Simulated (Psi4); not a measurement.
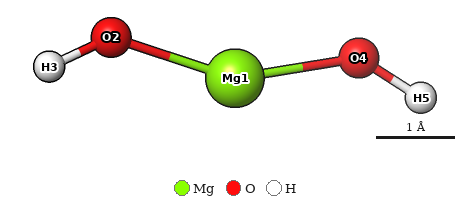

**Figure 1.** The structure as given in the input (ball-and-stick view, seen at a tilt; atoms are numbered from 1 in the order of the input). Sticks mark near contacts. Bond lengths as drawn: H–O 0.95 Å and Mg–O 1.72 Å.

# Property calculation of MgH₂O₂

The run: property calculation of MgH₂O₂ (Mg(OH)2). Method and program: r2SCAN/aug-pcseg-0, RKS (Psi4 1.11).

The geometry comes from this level: GFN1-xTB.

## Input (h2mgo2.py)
```python
import psi4

psi4.set_memory(1600000000)
psi4.set_num_threads(1)
psi4.set_output_file('run.log', False)

mol = psi4.geometry("""
Mg    -0.126980    -0.061620     0.000990
O      0.054010     0.529590     1.606500
H     -0.444210     0.525320     2.420220
O      0.417910    -0.288620    -1.615100
H      0.099270    -0.704670    -2.412610
units angstrom
symmetry c1
""")

options = {'basis': 'aug-pcseg-0', 'reference': 'rks', 'puream': True, 'scf_type': 'pk', 'dft_radial_points': 99, 'dft_spherical_points': 590}
psi4.set_options(options)

e_tot, wfn = psi4.energy('r2scan', molecule=mol, return_wfn=True)
psi4.oeprop(wfn, 'DIPOLE', 'QUADRUPOLE', 'MULLIKEN_CHARGES', 'LOWDIN_CHARGES')
print(f'r2scan energy: {e_tot:.10f} Eh')
```

Launched with:
```bash
python h2mgo2.py
```

## Output
```
:20:11:53,28 INFO     [psi4.driver.task_planner:259] PLANNING Atomic:  keywords={'DFT_RADIAL_POINTS': 99, 'DFT_SPHERICAL_POINTS': 590, 'PUREAM': 1, 'REFERENCE': 'RKS', 'SCF_TYPE': 'PK', 'function_kwargs': {}}
:20:11:53,31 INFO     [psi4.driver.driver:531] Compute energy(): method=r2scan, basis=aug-pcseg-0, molecule=default, nre=85.23725204941518

    h
    h
    h

    -----------------------------------------------------------------------

    Memory:     1.5 GiB
    Threads:    1
                ecpint, einsums, f̶o̶r̶t̶e̶, gauxc, gcp, g̶d̶m̶a̶, geometric, g̶p̶u̶_̶d̶f̶c̶c̶,
                i̶n̶t̶e̶g̶r̶a̶t̶o̶r̶x̶x̶, i̶p̶i̶, libefp, m̶d̶i̶, m̶p̶2̶d̶, m̶r̶c̶c̶, ooo,
                o̶p̶e̶n̶f̶e̶r̶m̶i̶o̶n̶p̶s̶i̶4̶, pcmsolver, p̶s̶i̶4̶f̶o̶c̶k̶c̶i̶, p̶s̶i̶x̶a̶s̶,
                p̶y̶e̶i̶n̶s̶u̶m̶s̶, r̶e̶s̶p̶, s̶i̶m̶i̶n̶t̶, s̶n̶s̶m̶p̶2̶,
                v̶2̶r̶d̶m̶_̶c̶a̶s̶s̶c̶f̶

   => Loading Basis Set <=

    Name: AUG-PCSEG-0
    Role: ORBITAL
    Keyword: BASIS

         ---------------------------------------------------------
                                   SCF
                              RKS Reference
                        1 Threads,   1525 MiB Core
         ---------------------------------------------------------

  ==> Geometry <==

    Molecular point group: c1
    Full point group: C1

    Geometry (in Angstrom), charge = 0, multiplicity = 1:

       Center              X                  Y                   Z               Mass
    ------------   -----------------  -----------------  -----------------  -----------------
         MG          -0.198630681426    -0.099481065034     0.002820325441    23.985041697000
         O           -0.017640681426     0.491728934966     1.608330325441    15.994914619570
         H           -0.515860681426     0.487458934966     2.422050325441     1.007825032230
         O            0.346259318574    -0.326481065034    -1.613269674559    15.994914619570
         H            0.027619318574    -0.742531065034    -2.410779674559     1.007825032230

  Running in c1 symmetry.

  Rotational constants: A =      6.96864  B =      0.16511  C =      0.16129 [cm^-1]
  Rotational constants: A = 208914.45936  B =   4949.98418  C =   4835.41906 [MHz]
  Nuclear repulsion =   85.237252049415176

  Charge       = 0
  Multiplicity = 1
  Electrons    = 30
  Nalpha       = 15
  Nbeta        = 15

  ==> Algorithm <==

  SCF Algorithm Type is PK.
  DIIS enabled.
  MOM disabled.
  Fractional occupation disabled.
  Guess Type is SAD.
  Energy threshold   = 1.00e-06
  Density threshold  = 1.00e-06
  Integral threshold = 1.00e-12

  ==> Primary Basis <==

  Basis Set: AUG-PCSEG-0
    Blend: AUG-PCSEG-0
    Number of shells: 28
    Number of basis functions: 46
    Number of Cartesian functions: 46
    Spherical Harmonics?: true
    Max angular momentum: 1

  ==> DFT Potential <==

   => LibXC <=

    Version 7.1.2

   => Composite Functional: R2SCAN <=

    r2SCAN Meta-GGA XC Functional  (0.1021/acs.jpclett.0c02405)

    Deriv               =              1
    GGA                 =           TRUE
    Meta                =           TRUE

    Exchange Hybrid     =          FALSE
    MP2 Hybrid          =          FALSE

   => Exchange Functionals <=

    1.0000   XC_MGGA_X_R2SCAN

   => Correlation Functionals <=

    1.0000   XC_MGGA_C_R2SCAN

   => LibXC Density Thresholds  <==

    XC_MGGA_C_R2SCAN:  1.00E-15
    XC_MGGA_X_R2SCAN:  1.00E-11

   => Molecular Quadrature <=

    Radial Scheme          =       TREUTLER
    Pruning Scheme         =           NONE
    Nuclear Scheme         =       TREUTLER

    Blocking Scheme        =         OCTREE
    BS radius alpha        =              1
    Pruning alpha          =              1
    Radial Points          =             99
    Spherical Points       =            590
    Total Points           =         283468
    Total Blocks           =           2164
    Max Points             =            256
    Max Functions          =             45
    Weights Tolerance      =       1.00E-15

  ==> Integral Setup <==

  Using in-core PK algorithm.
   Calculation information:
      Number of atoms:                   5
      Number of AO shells:              28
      Number of primitives:             46
      Number of atomic orbitals:        46
      Number of basis functions:        46

      Integral cutoff                 1.00e-12
      Number of threads:                 1

  Performing in-core PK
  Using 1169642 doubles for integral storage.
  We computed 77007 shell quartets total.
  Whereas there are 82621 unique shell quartets.

  ==> DiskJK: Disk-Based J/K Matrices <==

    J tasked:                  Yes
    K tasked:                   No
    wK tasked:                  No
    Memory [MiB]:              341
    Schwarz Cutoff:          1E-12

  Cached 100.0% of DFT collocation blocks in 0.784 [GiB].

  Minimum eigenvalue in the overlap matrix is 4.8360660679E-03.
  Reciprocal condition number of the overlap matrix is 8.1990534642E-04.
    Using symmetric orthogonalization.

  ==> Pre-Iterations <==

  SCF Guess: Superposition of Atomic Densities via on-the-fly atomic UHF (no occupation information).

   -------------------------
    Irrep   Nso     Nmo
   -------------------------
     A         46      46
   -------------------------
    Total      46      46
   -------------------------

  ==> Iterations <==

                        Total Energy        Delta E     RMS |[F,P]|

   @RKS iter SAD:  -350.24373144512617   -3.50244e+02   0.00000e+00
   @RKS iter   1:  -350.39984197805506   -1.56111e-01   2.89543e-02 ADIIS/DIIS
   @RKS iter   2:  -344.60117502926369    5.79867e+00   6.54799e-02 ADIIS/DIIS
   @RKS iter   3:  -350.93915980502777   -6.33798e+00   1.26064e-02 ADIIS/DIIS
   @RKS iter   4:  -351.04431534414732   -1.05156e-01   5.13162e-04 ADIIS/DIIS
   @RKS iter   5:  -351.04450468727759   -1.89343e-04   7.05469e-05 DIIS
   @RKS iter   6:  -351.04450640559833   -1.71832e-06   5.21530e-05 DIIS
   @RKS iter   7:  -351.04450852851500   -2.12292e-06   6.24885e-06 DIIS
   @RKS iter   8:  -351.04450856716335   -3.86484e-08   5.94249e-07 DIIS
  Energy and wave function converged.

  ==> Post-Iterations <==

   Electrons on quadrature grid:
      Ntotal   =   29.9999990972 ; deviation = -9.028e-07

    Orbital Energies [Eh]
    ---------------------

    Doubly Occupied:

       1A    -46.586611     2A    -18.922848     3A    -18.922781
       4A     -3.023739     5A     -1.809815     6A     -1.809136
       7A     -1.803654     8A     -0.897068     9A     -0.892269
      10A     -0.427217    11A     -0.410078    12A     -0.264186
      13A     -0.255199    14A     -0.251536    15A     -0.246865

    Virtual:

      16A     -0.064490    17A      0.018047    18A      0.022486
      19A      0.022660    20A      0.041356    21A      0.055948
      22A      0.104466    23A      0.168823    24A      0.199461
      25A      0.203508    26A      0.213799    27A      0.231154
      28A      0.232247    29A      0.241915    30A      0.291283
      31A      0.291352    32A      0.299584    33A      0.333989
      34A      0.374651    35A      0.434642    36A      0.567549
      37A      1.022000    38A      1.065153    39A      1.466017
      40A      1.533714    41A      1.649496    42A      1.680735
      43A      1.698640    44A      1.709109    45A      1.823475
      46A      1.856422

    Final Occupation by Irrep:
              A
    DOCC [    15 ]
    NA   [    15 ]
    NB   [    15 ]

  @RKS Final Energy:  -351.04450856716335

   => Energetics <=

    Nuclear Repulsion Energy =             85.2372520494151757
    One-Electron Energy =                -657.4680379870895877
    Two-Electron Energy =                 255.4883153741904493
    DFT Exchange-Correlation Energy =     -34.3020380036793497
    Empirical Dispersion Energy =           0.0000000000000000
    VV10 Nonlocal Energy =                  0.0000000000000000
    Total Energy =                       -351.0445085671633478

Computation Completed

Properties will be evaluated at   0.000000,   0.000000,   0.000000 [a0]

Properties computed using the SCF density matrix

 Multipole Moments:

 ------------------------------------------------------------------------------------
     Multipole            Electronic (a.u.)      Nuclear  (a.u.)        Total (a.u.)
 ------------------------------------------------------------------------------------

 L = 1.  Multiply by 2.5417464519 to convert [e a0] to [Debye]
 Dipole X            :         -1.1713459           -0.4589397           -1.6302857
 Dipole Y            :         -0.5865739           -0.2397343           -0.8263083
 Dipole Z            :          0.0168398            0.0105820            0.0274219
 Magnitude           :                                                    1.8279411

 ------------------------------------------------------------------------------------

	total time  =          9 seconds =       0.15 minutes

Properties will be evaluated at   0.000000,   0.000000,   0.000000 [a0]
OEProp: No title given, name of density matrix used for the following properties is 'SCF density'

 Multipole Moments:

 ------------------------------------------------------------------------------------
     Multipole            Electronic (a.u.)      Nuclear  (a.u.)        Total (a.u.)
 ------------------------------------------------------------------------------------

 L = 1.  Multiply by 2.5417464519 to convert [e a0] to [Debye]
 Dipole X            :         -1.1713459           -0.4589397           -1.6302857
 Dipole Y            :         -0.5865739           -0.2397343           -0.8263083
 Dipole Z            :          0.0168398            0.0105820            0.0274219
 Magnitude           :                                                    1.8279411

 L = 2.  Multiply by 1.3450342976 to convert [e a0^2] to [Debye ang]
 Quadrupole XX       :        -21.1691415            6.0778756          -15.0912658
 Quadrupole XY       :          3.8373471           -3.6018530            0.2354941
 Quadrupole XZ       :         21.6824878          -21.4928132            0.1896746
 Quadrupole YY       :        -28.6280955           13.1944569          -15.4336387
 Quadrupole YZ       :        -48.6517682           48.2375099           -0.4142583
 Quadrupole ZZ       :       -207.0437944          189.9563860          -17.0874084
 Traceless XX        :         64.4445357          -63.6650306            0.7795051
 Traceless YY        :         56.9855816          -56.5484493            0.4371323
 Traceless ZZ        :       -121.4301173          120.2134799           -1.2166374

 ------------------------------------------------------------------------------------
  Mulliken Charges: (a.u.)
   Center  Symbol    Alpha    Beta     Spin     Total
       1    MG     5.32428  5.32428  0.00000  1.35143
       2     O     4.56335  4.56335  0.00000 -1.12671
       3     H     0.27459  0.27459  0.00000  0.45081
       4     O     4.56290  4.56290  0.00000 -1.12579
       5     H     0.27487  0.27487  0.00000  0.45026

   Total alpha = 15.00000, Total beta = 15.00000, Total charge =  0.00000

  Lowdin Charges: (a.u.)
   Center  Symbol    Alpha    Beta     Spin     Total
       1    MG     5.37503  5.37503  0.00000  1.24994
       2     O     4.48181  4.48181  0.00000 -0.96363
       3     H     0.33072  0.33072  0.00000  0.33857
       4     O     4.48169  4.48169  0.00000 -0.96338
       5     H     0.33075  0.33075  0.00000  0.33850

  Total alpha = 15.00000, Total beta = 15.00000, Total charge =  0.00000
```

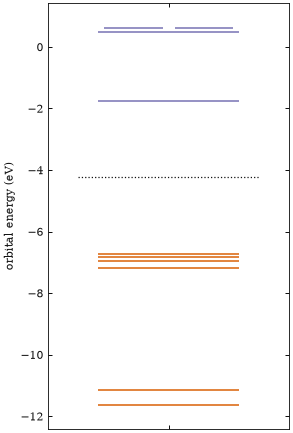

**Figure 2.** Orbital energies near the frontier; the dotted line parts filled from empty levels, and levels within 0.02 eV of each other stand side by side. Highest filled −6.72 eV, lowest empty −1.75 eV, 4.97 eV apart.

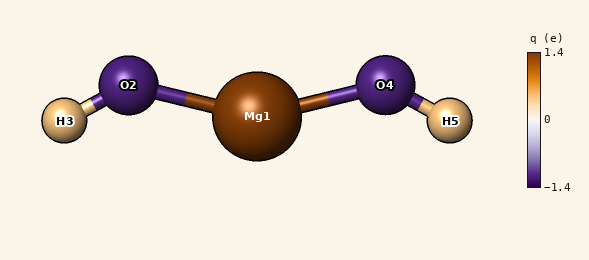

**Figure 3.** Mulliken charges, as the colour of each atom (ball-and-stick view, seen on its broad side; atoms are numbered from 1 in the order of the input). By element: Mg +1.35, O −1.13 and H +0.45 e.

## Key numbers

```tsv
quantity	value
outcome	converged
total energy	−351.044509 hartree
basis functions	46
HOMO	−6.72 eV
LUMO	−1.75 eV
dipole moment	4.65 D
hardware	1 thread of Intel Xeon (Sapphire Rapids), 16 GiB of memory available, shared host
wall time	11 s
peak memory	1 GiB
```
